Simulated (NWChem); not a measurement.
# the pair CHClF2···CuSH: a chain of runs

Aim: a single-point energy (singlet CH2ClCuF2S, B3LYP-D3(BJ)/cc-pVDZ), then the energy (singlet CHClF2, B3LYP-D3(BJ)/cc-pVDZ), then the energy (singlet CuSH, B3LYP-D3(BJ)/cc-pVDZ), then the energy (singlet CHClF2, B3LYP-D3(BJ)/cc-pVDZ), then a single-point energy (singlet CuSH, B3LYP-D3(BJ)/cc-pVDZ) of CH2ClCuF2S and its partners. 

Program for the calculation: NWChem 7.3.0.

### Step 1. The molecule

The species is CH2ClCuF2S (8 atoms), meant as a singlet with charge 0. The two molecules were placed rigidly side by side, at 1.1 times their contact distance; the pair isn't optimised.

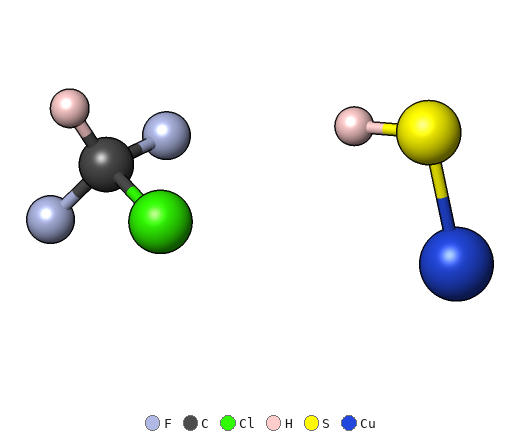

The structure, seen from a chosen angle (fluorine light blue, carbon dark grey, chlorine green, hydrogen pink, sulfur yellow, copper blue).

### Step 2. A single-point energy at B3LYP-D3(BJ)/cc-pVDZ (run 1)

geom.nw reads:

```
start geom
memory 2200 mb

geometry units angstrom noautosym nocenter noautoz
 F     0.028880   -0.553360    1.230560
 C     0.099380    0.038340    0.036560
 F     0.834180   -0.731160   -0.768640
 Cl   -1.521020    0.223640   -0.632540
 H     0.558580    1.022540    0.134060
 S    -4.703610    0.702760    2.276100
 Cu   -5.292990   -1.133070    1.401300
 H    -3.400050    0.512860    1.999350
end

basis "ao basis" spherical bse
 * library cc-pVDZ
end

dft
 xc b3lyp
 disp vdw 4
 grid fine
 convergence energy 1e-08
 iterations 100
 mulliken
 print low
end

task dft
```

The run is started by

```console
nwchem geom.nw > geom.out
```

What it wrote:

```text
Northwest Computational Chemistry Package (NWChem) 7.3.0
             --------------------------------------------------------

           Job information
           ---------------

    nwchem branch   = 7.3.0
    use scalapack   = T
    input           = geom.nw
    prefix          = geom.
    data base       = ./geom.db
    status          = startup
    nproc           =        1

           Memory information
           ------------------

    heap     =     72089600 doubles =      550.0 Mbytes
    stack    =     72089597 doubles =      550.0 Mbytes
    global   =    144179200 doubles =     1100.0 Mbytes (distinct from heap & stack)
    total    =    288358397 doubles =     2200.0 Mbytes
    verify   = yes
    hardfail = no

           Directory information
           ---------------------

  0 permanent = .
  0 scratch   = .

                                NWChem Input Module
                                -------------------

 Scaling coordinates for geometry "geometry" by  1.889725989
 (inverse scale =  0.529177249)

[... 25 lines left out ...]
            Nuclear Dipole moment (a.u.)
[... 70 lines left out ...]
  Caching 1-el integrals
   Time after variat. SCF:     32.8

     ---------------------------------------------
      Total Density - Mulliken Population Analysis
     ---------------------------------------------

    Atom       Charge   Shell Charges
 -----------   ------   -------------------------------------------------------
    1 F    9     9.38   2.00  0.91  0.98  3.44  2.05  0.00
    2 C    6     4.94   2.00  0.65  0.37  1.29  0.45  0.18
    3 F    9     9.39   2.00  0.91  0.98  3.44  2.05  0.00
[... 4 lines of this table left out ...]
    8 H    1     0.78   0.57  0.18  0.03
   Time prior to 1st pass:     32.8

           Memory utilization after 1st SCF pass:
           Heap Space remaining (MW):       35.44            35435048
          Stack Space remaining (MW):       72.09            72088708

   convergence    iter        energy       DeltaE   RMS-Dens  Diis-err    time
 ---------------- ----- ----------------- --------- --------- ---------  ------
 d= 0,ls=0.0,diis     1  -2737.7465401390 -3.24D+03  9.07D-02  3.79D+00    72.5
 d= 0,ls=0.5,diis     2  -2700.2774148264  3.75D+01  3.30D-02  2.31D+02   113.9
 d= 0,ls=0.5,diis     3  -2719.7727186626 -1.95D+01  3.65D-02  2.18D+02   155.3
[... 5 lines of this table left out ...]
 d= 0,ls=0.5,diis     9  -2738.0007469328 -6.05D-02  2.70D-03  5.82D-02   399.8
  Resetting Diis
 d= 0,ls=0.5,diis    10  -2738.0240529854 -2.33D-02  1.94D-03  4.74D-02   443.9
```

Wall time 7.7 min (1 thread of AMD EPYC 9R14 (Zen 4), shared host).

Time ran out before the run finished.

### Step 3. CHClF2: the energy at B3LYP-D3(BJ)/cc-pVDZ (run 2)

geom.nw reads:

```
start geom
title "CHClF2 energy"
memory 2200 mb
charge 0

geometry noautosym nocenter noautoz
  F      0.028880    -0.553360     1.230560
  C      0.099380     0.038340     0.036560
  F      0.834180    -0.731160    -0.768640
  Cl    -1.521020     0.223640    -0.632540
  H      0.558580     1.022540     0.134060
end

basis spherical bse
  * library cc-pVDZ
end

dft
  xc b3lyp
  disp vdw 4
  grid fine
  convergence energy 1e-08
  iterations 100
  mulliken
  print low
end

task dft
```

The run is started by

```console
nwchem geom.nw > geom.out
```

What it wrote:

```text
[...]
 d= 0,ls=0.0,diis     1   -698.4671035241 -8.67D+02  2.10D-02  1.34D+00     1.9
[...]
 d= 0,ls=0.0,diis     8   -698.6144958264 -7.02D-09  3.88D-06  1.15D-07    10.3
         Total DFT energy =     -698.614495826365
      One electron energy =    -1300.746456980075
           Coulomb energy =      488.768253652154
    Exchange-Corr. energy =      -55.038569274928
 Nuclear repulsion energy =      168.406757158964
    Dispersion correction =       -0.004480382479
[...]
      Total Density - Mulliken Population Analysis
     ---------------------------------------------
    Atom       Charge   Shell Charges
 -----------   ------   -------------------------------------------------------
    1 F    9     9.15   2.01  0.90  0.98  3.34  1.91  0.01
    2 C    6     5.65   2.01  0.73  0.29  1.91  0.48  0.24
    3 F    9     9.15   2.01  0.90  0.98  3.34  1.91  0.01
    4 Cl  17    17.10   2.00  2.03  0.97  0.93  6.00  3.09  2.04  0.04
    5 H    1     0.94   0.76  0.16  0.03
[...]
```

It took 11 s on 1 thread of AMD EPYC 9R14 (Zen 4), shared host; peak memory 0.12 GiB.

### Step 4. CuSH: a single-point energy at B3LYP-D3(BJ)/cc-pVDZ (run 3)

cuhs.nw reads:

```
echo
start cuhs
title "CuHS energy"
memory total 2200 mb

geometry units bohr noautosym nocenter noautoz
  S  -8.88853470  1.32802393  4.30120563
  Cu -10.00230148 -2.14119198  2.64807322
  H  -6.42516331  0.96916494  3.77822393
end

basis spherical bse
  * library cc-pVDZ
end

dft
  xc b3lyp
  mult 1
  disp vdw 4
  grid fine
  convergence energy 1e-08
  iterations 100
  mulliken
  noprint "final vectors analysis"
end

task dft
```

The run is started by

```console
nwchem cuhs.nw > cuhs.out
```

What it wrote:

```text
============================== echo of input deck ==============================
echo
start cuhs
title "CuHS energy"
memory total 2200 mb

geometry units bohr noautosym nocenter noautoz
  S  -8.88853470  1.32802393  4.30120563
  Cu -10.00230148 -2.14119198  2.64807322
  H  -6.42516331  0.96916494  3.77822393
end

basis spherical bse
  * library cc-pVDZ
end

dft
  xc b3lyp
  mult 1
  disp vdw 4
  grid fine
  convergence energy 1e-08
  iterations 100
  mulliken
  noprint "final vectors analysis"
end

task dft
================================================================================

             Northwest Computational Chemistry Package (NWChem) 7.3.0
             --------------------------------------------------------

           Job information
           ---------------

    nwchem branch   = 7.3.0
    use scalapack   = T
    input           = cuhs.nw
    prefix          = cuhs.
    data base       = ./cuhs.db
    status          = startup
    nproc           =        1

           Memory information
           ------------------

[... 5 lines left out ...]
    hardfail = no
[... 33 lines left out ...]
            Nuclear Dipole moment (a.u.)
[... 67 lines left out ...]
  convergence criterion.
[... 1 line left out ...]
  convergence criterion.
[... 15 lines left out ...]
          Convergence on energy requested:  1.00D-08
          Convergence on density requested:  1.00D-05
          Convergence on gradient requested:  5.00D-04
[... 22 lines left out ...]
          Spatial weights used:  Erf1
[... 1 line left out ...]
          Convergence Information
[... 1 line left out ...]
          Convergence aids based upon iterative change in
          total energy or number of iterations.
[... 36 lines left out ...]
 Total energy =   -2036.861289
 1-e energy   =   -3089.024855
 2-e energy   =     923.954386
 HOMO         =      -0.325147
 LUMO         =      -0.139313

   Time after variat. SCF:     29.5

     ---------------------------------------------
      Total Density - Mulliken Population Analysis
     ---------------------------------------------

    Atom       Charge   Shell Charges
 -----------   ------   -------------------------------------------------------
    1 S   16    16.35   2.00  2.01  0.93  0.87  6.00  2.33  2.18  0.03
    2 Cu  29    28.87   2.00  2.00  2.00  0.04  0.63  0.05  6.00  6.00  0.03  0.08  0.04  9.67  0.01  0.32  0.00
    3 H    1     0.78   0.57  0.18  0.03
   Time prior to 1st pass:     29.5

 Grid_pts file          = ./cuhs.gridpts.0
 Record size in doubles =  12289        No. of grid_pts per rec  =   3070
 Max. records in memory =    114        Max. recs in file   = *********

           Memory utilization after 1st SCF pass:
           Heap Space remaining (MW):       37.13            37126264
          Stack Space remaining (MW):       72.09            72089124

   convergence    iter        energy       DeltaE   RMS-Dens  Diis-err    time
 ---------------- ----- ----------------- --------- --------- ---------  ------
 d= 0,ls=0.0,diis     1  -2039.2768011384 -2.17D+03  8.80D-02  2.45D+00    55.2
 d= 0,ls=0.5,diis     2  -2022.7055972959  1.66D+01  2.67D-02  2.17D+02    81.1
```

Run time: 1.7 min. Hardware: 1 thread of AMD EPYC 9R14 (Zen 4), shared host.

Time ran out before the run finished.

### Step 5. CHClF2 among ghost functions: the energy at B3LYP-D3(BJ)/cc-pVDZ (with ghost functions) (run 4)

struct.nw reads:

```
start struct
title "CHClF2 energy"
memory stack 880 mb heap 220 mb global 1100 mb

geometry noautosym nocenter noautoz
  F        0.028880      -0.553360       1.230560
  C        0.099380       0.038340       0.036560
  F        0.834180      -0.731160      -0.768640
  Cl      -1.521020       0.223640      -0.632540
  H        0.558580       1.022540       0.134060
  bqS     -4.703610     0.702760     2.276100
  bqCu    -5.292990    -1.133070     1.401300
  bqH     -3.400050     0.512860     1.999350
end

basis "ao basis" spherical bse
  F library cc-pVDZ
  C library cc-pVDZ
  Cl library cc-pVDZ
  H library cc-pVDZ
  bqS library S cc-pVDZ
  bqCu library Cu cc-pVDZ
  bqH library H cc-pVDZ
end

dft
  xc b3lyp
  disp vdw 4
  grid fine
  convergence energy 1e-08
  maxiter 100
  mulliken
  print low
end

task dft energy
```

The run is started by

```console
nwchem struct.nw > struct.out
```

What it wrote:

```text
[...]
 d= 0,ls=0.0,diis     1   -698.4678567803 -8.67D+02  1.04D-02  1.34D+00    39.6
[...]
 d= 0,ls=0.0,diis     8   -698.6154518789 -6.97D-09  2.07D-06  1.36D-07   324.6
         Total DFT energy =     -698.615451878881
      One electron energy =    -1300.695094177006
           Coulomb energy =      488.712374162849
    Exchange-Corr. energy =      -55.035008641210
 Nuclear repulsion energy =      168.406757158964
    Dispersion correction =       -0.004480382479
[...]
      Total Density - Mulliken Population Analysis
     ---------------------------------------------
    Atom       Charge   Shell Charges
 -----------   ------   -------------------------------------------------------
    1 F    9     9.15   2.01  0.90  0.98  3.34  1.91  0.01
    2 C    6     5.65   2.01  0.73  0.29  1.91  0.48  0.24
    3 F    9     9.15   2.01  0.90  0.98  3.34  1.91  0.01
    4 Cl  17    17.09   2.00  2.03  0.97  0.93  6.00  3.09  2.02  0.04
    5 H    1     0.94   0.76  0.16  0.03
    6 X    0    -0.00   0.00  0.00  0.00 -0.00 -0.00 -0.00 -0.00 -0.00
    7 X    0     0.01  -0.00 -0.00 -0.00 -0.00 -0.00  0.00  0.00 -0.00  0.00 -0.00  0.01 -0.00 -0.00  0.00 -0.00
    8 X    0     0.01  -0.00  0.01  0.00
[...]
```

It took 5.4 min on 1 thread of AMD EPYC 9R14 (Zen 4), shared host; peak memory 0.17 GiB.

### Step 6. CuSH among ghost functions: the energy at B3LYP-D3(BJ)/cc-pVDZ (with ghost functions) (run 5)

cuhs.nw reads:

```
start cuhs
memory 2200 mb

geometry units au noautosym nocenter noautoz
S     -8.88853470     1.32802393     4.30120563
Cu   -10.00230148    -2.14119198     2.64807322
H     -6.42516331     0.96916494     3.77822393
bqF      0.054575    -1.045699     2.325421
bqC      0.187801     0.072452     0.069088
bqF      1.576372    -1.381692    -1.452519
bqCl    -2.874311     0.422618    -1.195327
bqH      1.055563     1.932321     0.253337
end

basis spherical bse
S library cc-pVDZ
Cu library cc-pVDZ
H library cc-pVDZ
bqF library F cc-pVDZ
bqC library C cc-pVDZ
bqCl library Cl cc-pVDZ
bqH library H cc-pVDZ
end

dft
xc b3lyp
disp vdw 4
grid fine
convergence energy 1e-08
iterations 100
mulliken
print low
end

task dft energy
```

The run is started by

```console
nwchem cuhs.nw > cuhs.out
```

What it wrote:

```text
Northwest Computational Chemistry Package (NWChem) 7.3.0
             --------------------------------------------------------

           Job information
           ---------------

    nwchem branch   = 7.3.0
    use scalapack   = T
    input           = cuhs.nw
    prefix          = cuhs.
    data base       = ./cuhs.db
    status          = startup
    nproc           =        1

           Memory information
           ------------------

    heap     =     72089600 doubles =      550.0 Mbytes
    stack    =     72089597 doubles =      550.0 Mbytes
    global   =    144179200 doubles =     1100.0 Mbytes (distinct from heap & stack)
    total    =    288358397 doubles =     2200.0 Mbytes
    verify   = yes
    hardfail = no

           Directory information
           ---------------------

  0 permanent = .
  0 scratch   = .

                                NWChem Input Module
                                -------------------

                             Geometry "geometry" -> ""
                             -------------------------

[... 19 lines left out ...]
            Nuclear Dipole moment (a.u.)
[... 88 lines left out ...]
  Caching 1-el integrals
   Time after variat. SCF:     32.0

     ---------------------------------------------
      Total Density - Mulliken Population Analysis
     ---------------------------------------------

    Atom       Charge   Shell Charges
 -----------   ------   -------------------------------------------------------
    1 S   16    16.35   2.00  2.01  0.93  0.87  6.00  2.33  2.18  0.03
    2 Cu  29    28.87   2.00  2.00  2.00  0.04  0.63  0.05  6.00  6.00  0.03  0.08  0.04  9.67  0.01  0.32  0.00
    3 H    1     0.78   0.57  0.18  0.03
[... 4 lines of this table left out ...]
    8 X    0     0.00  -0.00  0.00 -0.00
   Time prior to 1st pass:     32.0

           Memory utilization after 1st SCF pass:
           Heap Space remaining (MW):       35.43            35434704
          Stack Space remaining (MW):       72.09            72088708

   convergence    iter        energy       DeltaE   RMS-Dens  Diis-err    time
 ---------------- ----- ----------------- --------- --------- ---------  ------
 d= 0,ls=0.0,diis     1  -2039.2769239407 -2.17D+03  4.46D-02  2.45D+00    70.4
 d= 0,ls=0.5,diis     2  -2022.5028087618  1.68D+01  1.36D-02  2.19D+02   110.0
 d= 0,ls=0.5,diis     3  -2029.4596520220 -6.96D+00  9.02D-03  1.41D+02   149.2
[... 4 lines of this table left out ...]
 d= 0,ls=0.5,diis     8  -2038.7321926083 -2.32D-01  2.52D-03  3.18D+00   344.3
```

Run time: 6.3 min. Hardware: 1 thread of AMD EPYC 9R14 (Zen 4), shared host.

Time ran out before the run finished.

### Step 7. Summary of results

| quantity | value |
| --- | --- |
| CHClF2: total energy | -698.61450 Eh |
| CHClF2: dispersion energy | -11.76 kJ/mol |
| CHClF2 among ghost functions: total energy | -698.61545 Eh |
| CHClF2 among ghost functions: dispersion energy | -11.76 kJ/mol |
| run 1, B3LYP-D3(BJ)/cc-pVDZ | no result (timeout) |
| CuSH | no result (timeout) |
| CuSH among ghost functions | no result (timeout) |

In words: 3 of the 5 runs did not end normally.
